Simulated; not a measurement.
# Which axis? Three views of AgF

AgF, trigonal, space group P321 (No. 150), a = 5.426 Å and c = 6.637 Å. Cell and atoms were relaxed with PBEsol.

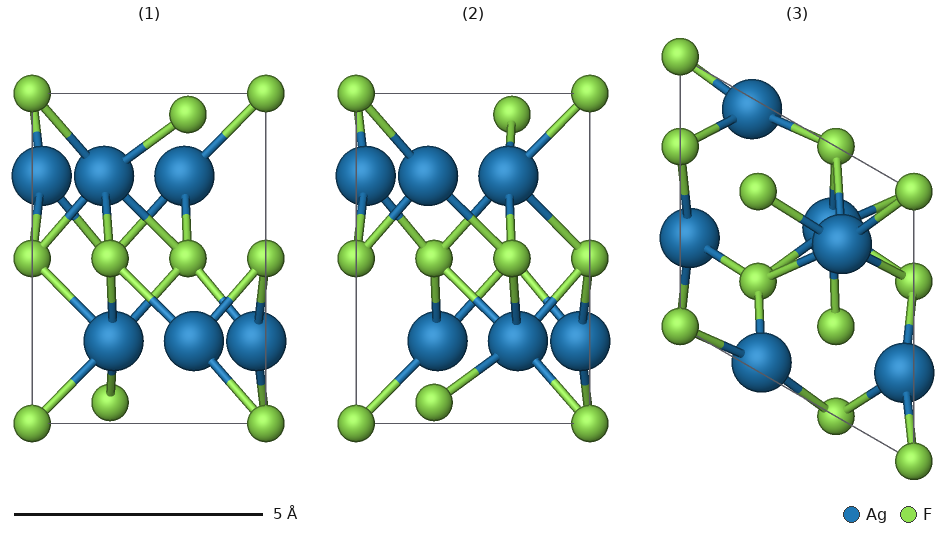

**Which panel looks down c?** Panel (3). Down c the outline of a hexagonal cell is a rhombus with angles of 60° and 120°, 5.43 Å on a side. The other two show rectangles of 4.70 by 6.64 Å, since a and b make an angle of 120° and so one of them is seen foreshortened.

The structure was constructed for the calculation and doesn't come from an experiment.

The run (cell relaxation, PBEsol, AgF, 12 atoms, k-mesh 9×9×6, cutoff 420 eV) took 3.7 min on 4 threads of Intel Xeon 6975P-C (Granite Rapids), shared host.
